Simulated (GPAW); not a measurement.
# Run report: CH$_{4}$Zn, property calculation

The run: property calculation of CH$_{4}$Zn, SMILES [CH3][ZnH]. Method and program: PBE/real-space grid, scalar-relativistic datasets (GPAW 26.7.0).

The run did not end well. The geometry comes from this level: GFN2-xTB.

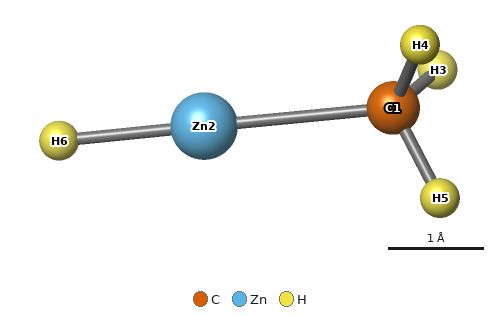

Figure 1. The input geometry (ball-and-stick view, seen at a tilt; atoms are numbered from 1 in the order of the input). Sticks mark near contacts. Bond lengths as drawn: C–H 1.09 Å, C–Zn 2.01 Å and H–Zn 1.54 Å.

## The input (run.py)
```python
import numpy as np
from ase.io import read
from ase.units import Debye
from gpaw import GPAW

# Atomic positions
mol = read('run.xyz')
mol.center(vacuum=4.5)

# DFT calculator
gpaw_calc = GPAW(mode='fd', h=0.2, xc='PBE', maxiter=6, txt='-')
mol.calc = gpaw_calc

energy = mol.get_potential_energy()
print(f'Energy: {energy:.5f} eV')
forces = mol.get_forces()
print('Forces (eV/Ang)')
for symbol, f in zip(mol.symbols, forces):
    print(f'{symbol:2} {f[0]:9.4f} {f[1]:9.4f} {f[2]:9.4f}')
dipole = mol.get_dipole_moment() / Debye
print(f'Dipole: {np.linalg.norm(dipole):.3f} D')
homo, lumo = gpaw_calc.get_homo_lumo()
print(f'HOMO = {homo:.3f} eV')
print(f'LUMO: {lumo:.3f} eV')
print(f'Gap = {lumo - homo:.3f} eV')
```

## File run.xyz
```
6

C     -0.178160    -0.412960    -0.559060
Zn     0.322700     0.738560     1.007470
H      0.590760    -1.140830    -0.806130
H     -1.088830    -0.980150    -0.385660
H     -0.348840     0.166680    -1.463090
H      0.702370     1.628690     2.206470
```

Run on 1 thread of Arm Neoverse V2, 24 GiB of memory available, shared host.

Launch command:
```bash
python3 -u run.py | tee run.out
```

## Log
```
__  _  _
 | _ |_)|_||  |
 |__||  | ||/\| - 26.7.0

units:  Angstrom and eV
cores:  1
OpenMP: False

Versions:
  Python: 3.12.14
  ASE:    3.29.0
  Numpy:  2.5.5
  Scipy:  1.18.1
  Libxc:  7.0.0

        _gpaw.cpython-312-aarch64-linux-gnu.so

Input parameters:
  mode=FD(),
  h=0.2,
  maxiter=6,
  xc=XC(name='PBE')

Diagonalizing LCAO Hamiltonian
Converting LCAO to fd mode
        .--------------------------.
       /|                          |
      / |                          |
     /  |                          |
    /   |                          |
   /    |                          |
  /     |                          |
 *      |                          |
 |      |            H             |
 |      |                          |
 |      |           Zn             |
 |      |                          |
 |      |                          |
 |      |      H  C                |
 |      |         HH               |
 |      |                          |
 |      .--------------------------.
 |     /                          /
 |    /                          /
 |   /                          /
 |  /                          /
 | /                          /
 |/                          /
 *--------------------------*

Atoms  # Å, Bohr magnetons
|   | symbol |        x |        y |        z |    initial magnetic moments |
|---|--------|----------|----------|----------|-----------------------------|
| 0 |      C | 5.410670 | 5.227870 | 5.404030 | ( 0.0000,  0.0000,  0.0000) |
| 1 |     Zn | 5.911530 | 6.379390 | 6.970560 | ( 0.0000,  0.0000,  0.0000) |
| 2 |      H | 6.179590 | 4.500000 | 5.156960 | ( 0.0000,  0.0000,  0.0000) |
| 3 |      H | 4.500000 | 4.660680 | 5.577430 | ( 0.0000,  0.0000,  0.0000) |
| 4 |      H | 5.239990 | 5.807510 | 4.500000 | ( 0.0000,  0.0000,  0.0000) |
| 5 |      H | 6.291200 | 7.269520 | 8.169560 | ( 0.0000,  0.0000,  0.0000) |

Unit cell  # Å
| periodic |         x |         y |         z |   lengths |    angles |
|----------|-----------|-----------|-----------|-----------|-----------|
|       no | 10.791200 |  0.000000 |  0.000000 | 10.791200 | 90.000000 |
|       no |  0.000000 | 11.769520 |  0.000000 | 11.769520 | 90.000000 |
|       no |  0.000000 |  0.000000 | 12.669560 | 12.669560 | 90.000000 |

Number of symmetries: 1
Symmetry operations  # r_c * U_cc + t_c -> r_c
|   | kind |            matrix            |
|---|------|------------------------------|
| 0 |  E   |  1, 0, 0,  0, 1, 0,  0, 0, 1 |

BZ-sampling:
  Number of BZ points: 1
  Number of IBZ points: 1

  Monkhorst-Pack size: [1, 1, 1]
  Monkhorst-Pack shift: [0, 0, 0]

K-points  # in reciprocal-cell coordinates
|   |                                coordinates |     weight |
|---|--------------------------------------------|------------|
| 0 | (  0.00000000,   0.00000000,   0.00000000) | 1.00000000 |

Uniform wave function grid shape: (np.int64(51), np.int64(59), np.int64(63))
Spin-components: 1 (collinear spins)
Bands:           16
Projectors:      23
Spin-degeneracy: 2
Datatype:        float64

  Storage: CPU
  Wave functions: 24_264_576 bytes (24_264_576 per core)

Parallelization:
  kpt:    1
  domain: 1
  band:   1

Density:
  Valence electrons: 20.0
  Components: 1
  Grid points: [52 60 64]
  Charge: 0.0  # |e|

Potential:
  Grid points: [52 60 64]

species:
  C:
    name:    Carbon
    Z:       6.0
    valence: 4
    core:    2
    charge:  0.0  # [|e|]
    file:    C.PBE.gz
    compensation charges:
      type: gauss
      rc: 0.20  # [Å]
      lmax: 2
    cutoffs:
      filter: 1.14  # [Å]
      core: 1.14  # [Å]
    projectors
    | kind |    occ | energy [eV] | rcut [Å] |
    |------|--------|-------------|----------|
    |   2s |  2.000 |     -13.751 |    0.635 |
    |   2p |  2.000 |      -5.284 |    0.635 |
    |    s |        |      13.461 |    0.635 |
    |    p |        |      21.927 |    0.635 |
    |    d |        |       0.000 |    0.635 |

    Using partial waves for C as LCAO basis

  Zn:
    name:    Zinc
    Z:       30.0
    valence: 12
    core:    18
    charge:  0.0  # [|e|]
    file:    Zn.PBE.gz
    compensation charges:
      type: gauss
      rc: 0.37  # [Å]
      lmax: 2
    cutoffs:
      filter: 2.14  # [Å]
      core: 2.28  # [Å]
    projectors
    | kind |    occ | energy [eV] | rcut [Å] |
    |------|--------|-------------|----------|
    |   4s |  2.000 |      -5.977 |    1.286 |
    |   4p |  0.000 |      -1.117 |    1.270 |
    |   3d | 10.000 |     -10.142 |    1.180 |
    |    s |        |      21.234 |    1.286 |
    |    p |        |      26.095 |    1.270 |
    |    d |        |      17.070 |    1.180 |

    Using partial waves for Zn as LCAO basis

  H:
    name:    Hydrogen
    Z:       1.0
    valence: 1
    core:    0
    charge:  0.0  # [|e|]
    file:    H.PBE.gz
    compensation charges:
      type: gauss
      rc: 0.15  # [Å]
      lmax: 2
    cutoffs:
      filter: 0.85  # [Å]
      core: 0.53  # [Å]
    projectors
    | kind |    occ | energy [eV] | rcut [Å] |
    |------|--------|-------------|----------|
    |   1s |  1.000 |      -6.494 |    0.476 |
    |    s |        |      20.717 |    0.476 |
    |    p |        |       0.000 |    0.476 |

    Using partial waves for H as LCAO basis

Reference energy: -49938.915417  # eV

eigensolver:
  PPCG
  Converge bands: occupied
  niter=2

density mixing:
  MSR1-Mixer
  Pratt-step length: 0.05
  Maximum mixing coefficient: 0.75
  Old densities: 10
  SVD Regularization: 0.005
  Good broyden scale: 1.0
  Trust region scale: 1.0
  Backstep threshold: 4.0
  History deletion threshold: 6.0
  Fourier metric: weight=20.0, sigma=0.015

occupation numbers:
  # Zero width

FastPoissonSolver using
    Stencil: 6*3+1=19 point O(h^6) finite-difference Laplacian
    FFT axes: []
    FST axes: [np.int64(0), np.int64(1), np.int64(2)]

xc functional:
  name: PBE with 2 nearest neighbor stencil
interpolation: tri-quintic # 5. degree polynomial

Initialization done in: 1.256 s

convergence criteria:
- Maximum [total energy] change in last 3 cyles: 0.0005 eV / valence electron
- Maximum integral of absolute [dens]ity change: 0.0001 electrons / valence electron
- Maximum integral of absolute [eigenst]ate change: 4e-08 eV^2 / valence electron
maximum number of iterations: 6

SCF iterations
|iter     |     time |      energy | eigst |  dens |
|---------|----------|-------------|-------|-------|
|iter:   1| 00:00:02 |  -27.706284 | +1.00 |       |
|iter:   2| 00:00:03 |  -26.860932 | -0.13 | -0.73 |
|iter:   3| 00:00:04 |  -23.481548 | +0.28 | -0.78 |
|iter:   4| 00:00:05 |  -23.455555 | -0.46 | -1.49 |
|iter:   5| 00:00:06 |  -23.449320 | -1.39 | -1.83 |
|iter:   6| 00:00:07 |  -23.449621c| -2.19 | -2.35 |
gpaw.KohnShamConvergenceError
```

## Outcome

```tsv
quantity	value
outcome	not converged
wall time	7.2 s
peak memory	0.51 GiB
```

Some settings of this run were drawn to be unusual or wrong (maxiter set to 6 (from 100)). The run did not converge. Its last values aren't those of a finished run.
